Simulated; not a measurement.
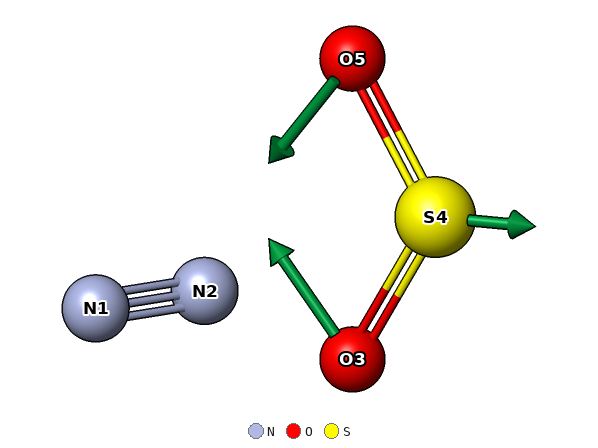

The arrows show one normal mode. Harmonic vibrations computed with RKS PBE0-D4/def2-TZVP at a stationary point of the same level.

What kind of motion is it?

Answer. Mostly O–S–O bending.

At what wavenumber does it lie?

Answer. 533 cm⁻¹; it is mode 6 of 9 counted from the lowest.

Run time: the PBE0-D4/def2-TZVP vibrational analysis behind this (5 atoms in its input) took 25 s on 4 threads of Intel Xeon Platinum 8375C. The host was shared, and the program was a development build.
